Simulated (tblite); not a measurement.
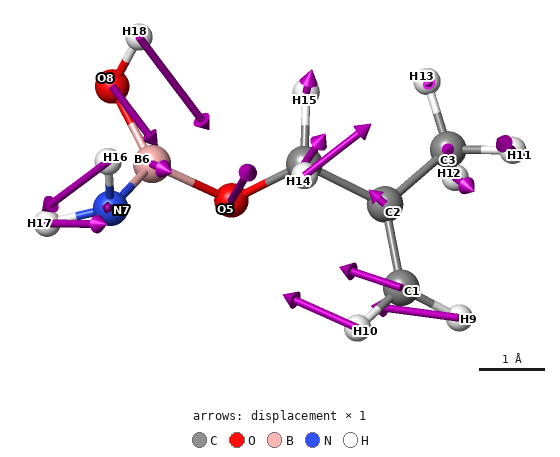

This is a relaxation of C4H10BNO2. The starting structure is drawn; purple arrows show the displacements, at their true length. The two geometries are superimposed by the best rigid fit.

Style: ball-and-stick. Shown at a tilt.

These are results of GFN2-xTB geometry optimisation, gas phase in tblite 0.8.0, not measurements. 

Describe the change and its energy.

Answer. The energy falls by 50.5 kcal/mol in 193 geometry steps. An H atom moves most after the best rigid fit: 2.20 Å. By element the largest moves are H 2.20 Å, O 1.76 Å, C 1.15 Å, B 0.52 Å, N 0.16 Å. Near-neighbour distances that change, for instance: B–N 1.528 → 1.403 Å, B–O 1.474 → 1.379 Å, B–O 1.459 → 1.369 Å, H–N 1.049 → 1.002 Å. Bond angles that change, for instance: B–N–H 106.4° → 122.5°, B–N–H 106.9° → 122.4°, C–O–B 109.4° → 122.9°. Among other motions, groups turn about C–O by about 110°, B–O by about 95°, B–O by about 90°. The run took 3.6 s on 1 thread of Intel(R) Xeon(R) Processor @ 2.50GHz, with other jobs on the host.
